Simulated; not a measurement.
System: PbO (model cell, started as layered BN type), space group P-3m1.

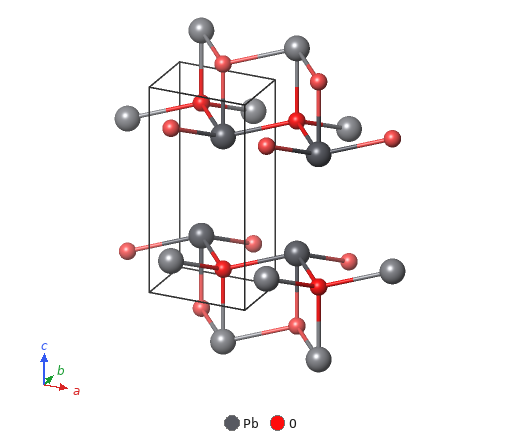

The structure (lead dark grey, oxygen red). 2×1×1 cells are drawn. Some periodic images of atoms are drawn too.

```yaml
crystal:
  lattice:
    - [3.99800, 0.00000, 0.00000]
    - [-1.99900, 3.46237, 0.00000]
    - [0.00000, 0.00000, 6.36872]
  atoms:
    - { symbol: Pb, position: [0.33333, 0.66667, 0.22303] }
    - { symbol: Pb, position: [0.66667, 0.33333, 0.77697] }
    - { symbol: O, position: [0.66667, 0.33333, 0.13014] }
    - { symbol: O, position: [0.33333, 0.66667, 0.86986] }
```

Level of theory: DFT PBEsol, scalar-relativistic, plane waves, PAW. Run with cutoff 420 eV, 9×9×4 k-mesh, fixed occupations. Spin-orbit coupling is left out, which can matter for the heavy elements here. The starting cell was built on a prototype and not taken from a measurement, so the phase need not exist.

**Question.** What does the calculation give for the static dielectric tensor (ions relaxed, fixed cell)?

With one main axis (trigonal system), two principal values must be equal and the third, along that axis, is free. Polar modes add to the electronic screening, so the static value lies above ε∞ (5.62 on average), here by 5.16. The principal values of the static dielectric tensor (ions relaxed, fixed cell) are 7.60, 12.37 and 12.37.

Static dielectric tensor (ions relaxed, fixed cell):

```
12.37  0.00  0.00
 0.00 12.37  0.00
 0.00  0.00  7.60
```

Cost of the run (DFPT phonons and Raman tensors, PBEsol, PbO, 4 atoms, k-mesh 9×9×4, cutoff 420 eV): 19 min of wall time on 4 threads of Arm Neoverse N1, shared host.

[Logs are printed without paths, hosts, clocks, repeated set-up lines and the standing remarks that a program may print on its own settings, such as how far it seeks lower states.]

[Hosts, paths, dates, database ids (printed as entryN), source tags and the programs' standing remarks are cut or masked in the printed files.]
